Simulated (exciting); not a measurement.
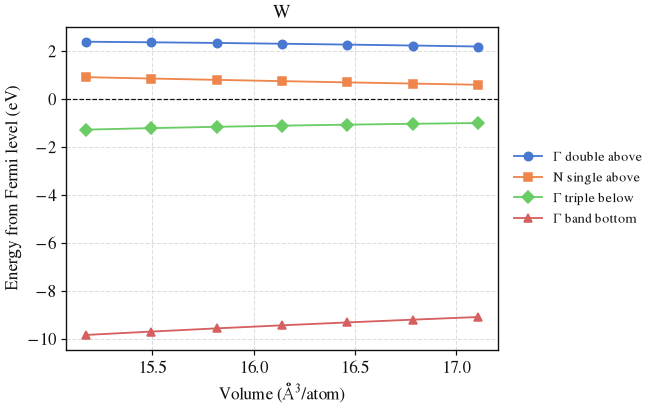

Levels at named k points against volume, from the Fermi level of each run. Each is named by its point, its degeneracy (spin aside) and its side of the Fermi level at the middle volume, where it is the nearest level on that side; the band bottom is the lowest valence level above the core-like shells.

System: bcc W, space group Im-3m, 1 atom in the primitive cell. The cell is scaled at fixed shape and fractional positions; at the middle volume, cubic a = 3.184 Å. Method: PBE, all-electron LAPW+lo, shipped species files, valence relativity iora*, no spin polarisation, no spin-orbit coupling, 12×12×12 k mesh, Fermi-Dirac smearing of 0.05 eV (exciting).

Q: How does each level move against the Fermi level from 15.17 Å³/atom to 17.11 Å³/atom?

A: Γ double above goes from +2.38 to +2.19 eV, N single above goes from +0.91 to +0.59 eV, Γ triple below goes from −1.28 to −1.01 eV and Γ band bottom goes from −9.85 to −9.10 eV.

Q: How does the occupied bandwidth scale with volume?

A: The Fermi level lies 9.85 eV above the band bottom at the smallest volume and 9.10 eV at the largest, a power law of about V^−0.66.

Q: Does any of these levels cross the Fermi level?

A: No: each stays on its side over the whole range; the nearest approach is 0.59 eV.

```
       volume  Γ double above (eV)  N single above (eV)  Γ triple below (eV)  Γ band bottom (eV)
15.17 Å³/atom                 2.38                 0.91                −1.28               −9.85
15.49 Å³/atom                 2.36                 0.85                −1.22               −9.71
15.82 Å³/atom                 2.33                 0.79                −1.17               −9.57
16.14 Å³/atom                 2.30                 0.74                −1.12               −9.45
16.46 Å³/atom                 2.27                 0.69                −1.07               −9.32
16.79 Å³/atom                 2.23                 0.64                −1.04               −9.21
17.11 Å³/atom                 2.19                 0.59                −1.01               −9.10
```

Spin-orbit coupling is left out, which matters for W. The cell was invented and not relaxed, so its bond lengths can be off. The Fermi level is that of this mesh and smearing.

Timing: 7 timed runs behind this (PBE equation of state) took 25 to 32 s of wall time each (median 29 s), on one thread of Arm Neoverse V2. Launch command: `OMP_NUM_THREADS=1 exciting_smp`. The hosts were shared, so the times are rough.
